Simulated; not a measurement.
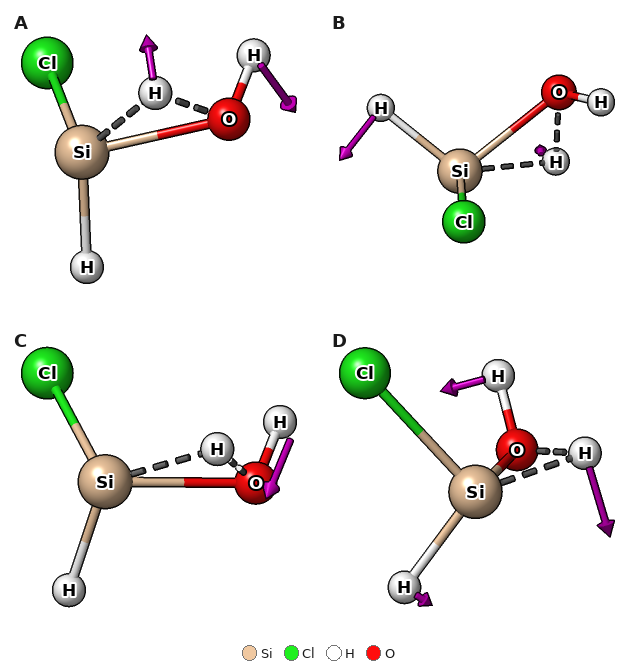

4 normal modes of one molecule or complex, as arrows. Broken sticks mark bonds that form or break. Harmonic vibrations computed with RKS PBE0-D4/def2-TZVP at a stationary point of the same level. It is a saddle point of order 1.

**Match the panels to the wavenumbers 326 cm⁻¹, 714 cm⁻¹, 1072 cm⁻¹, 3781 cm⁻¹.**

A: 326 cm⁻¹
B: 714 cm⁻¹
C: 3781 cm⁻¹
D: 1072 cm⁻¹

Cost: the PBE0-D4/def2-TZVP vibrational analysis behind this (6 atoms in its input) took 39 s (wall time) on 2 threads of Arm Neoverse V2. The host was shared, and the program was a development build.
